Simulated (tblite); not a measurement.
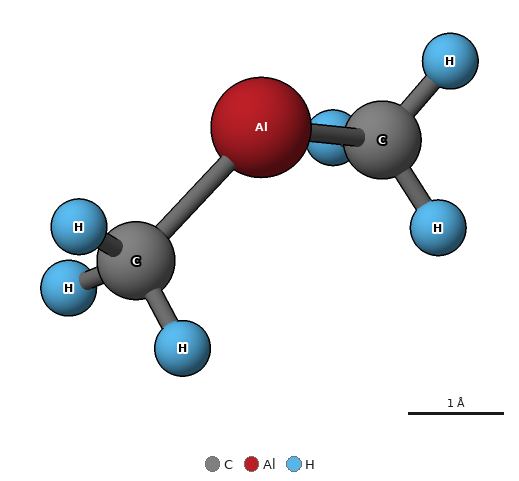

Fig. 1: The input geometry (ball-and-stick view, seen at a tilt). Sticks mark near contacts. Bond lengths as drawn: Al–C 2.02 Å and C–H 1.10 Å.

# Frequency calculation, with input and output: C2H6Al

The run: frequency calculation of C2H6Al, multiplicity 2, SMILES [CH3][Al][CH3]. Method and program: GFN2-xTB harmonic vibrations, gas phase (tblite 0.8.0).

Input file:
```
{"job": {"kind": "ir", "xc": "GFN2-xTB", "basis": "xTB"}, "charge": 0, "multiplicity": 2}
C     -1.662367    -0.460154     0.580805
Al    -0.244951     0.298783    -0.639414
C      1.731951    -0.105659    -0.598738
H     -1.510098    -0.179216     1.629685
H     -1.703377    -1.555562     0.555209
H     -2.661811    -0.102235     0.303216
H      2.297019     0.564413    -1.258545
H      2.164678     0.002067     0.402785
H      1.956229    -1.127930    -0.925846
```

The first line tells a small driver script what to run in tblite; the rest is the geometry in Å.

Machine: 1 CPU thread, shared host.

Command:
```bash
OMP_NUM_THREADS=1 python <driver script> task.json out
```

What the program printed:
```
mode    cm-1     km/mol
  1      19.7      0.01
  2      46.5      0.07
  3     103.6      0.00
  4     436.7      0.33
  5     448.5     21.87
  6     456.0     36.33
  7     478.7     11.37
  8     573.7     61.17
  9     633.9    141.99
 10    1278.7      1.16
 11    1296.5      1.42
 12    1448.4      0.02
 13    1452.2      2.23
 14    1453.5      3.68
 15    1454.7      1.89
 16    2901.1     23.07
 17    2903.9     25.82
 18    2904.8     16.46
 19    2905.6     39.94
 20    2913.1     25.57
 21    2915.3     18.58
ZPE 173.608  H(298)-E 193.696  G(298)-E 95.393 kJ/mol  S 329.71 J/(mol K)
```

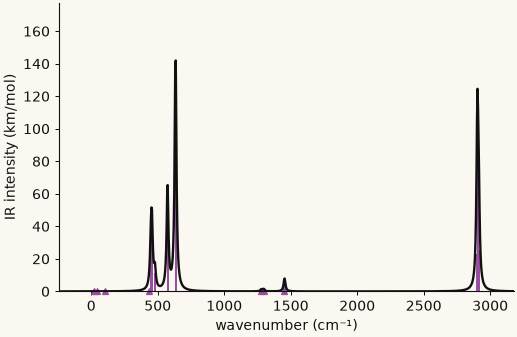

Fig. 2: Harmonic infrared spectrum, unscaled: sticks (degenerate modes added up, dark ones marked on the axis) with a Lorentzian envelope of 16 cm⁻¹ full width, scaled to the tallest stick. 21 modes from 20 to 2915 cm⁻¹, none imaginary. The strongest line is at 634 cm⁻¹ (142 km/mol).

Summary:

| quantity | value |
| --- | --- |
| outcome | converged |
| total energy | −226.0627 eV |
| zero-point energy | 41.4930 kcal/mol |
| peak memory | 0.52 GiB |

A run of the GFN2-xTB harmonic vibrations calculation behind this (9 atoms in its input) took 0.27 s of wall time on one thread of Arm Neoverse N1. The machine was shared with other jobs.
